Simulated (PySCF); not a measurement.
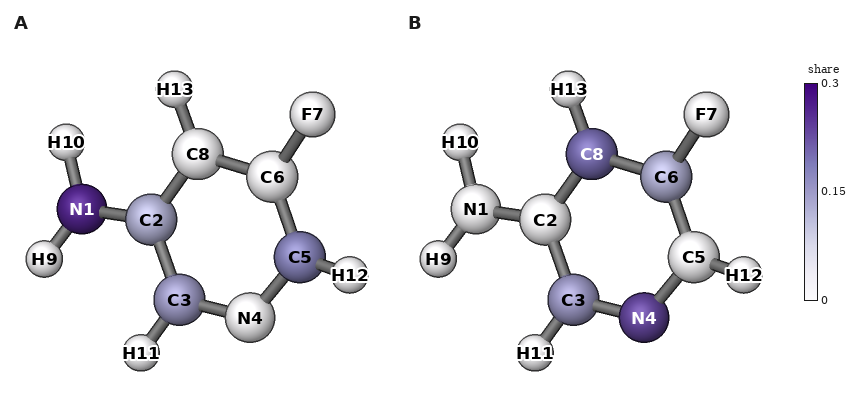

Each panel colours the atoms by their Löwdin share in one orbital (up to four of the largest shares; other atoms are shown as zero). Geometry: a distorted geometry made from a computed GFN2-xTB structure, not a minimum. Method: CAM-B3LYP/def2-SVPD (PySCF 2.14.0).

> The panels show the HOMO, LUMO, in some order. Which is which?

A: HOMO, −7.66 eV; N1 0.26, C5 0.17, C3 0.14, C2 0.12
B: LUMO, 0.25 eV; N4 0.23, C8 0.20, C3 0.15, C6 0.12

Run time: the TDDFT CAM-B3LYP/def2-SVPD run behind this (13 atoms in its input) needed 58 s on one thread of Arm Neoverse N1, with a peak memory of 0.94 GiB. The host was shared with other jobs, which can slow a run.
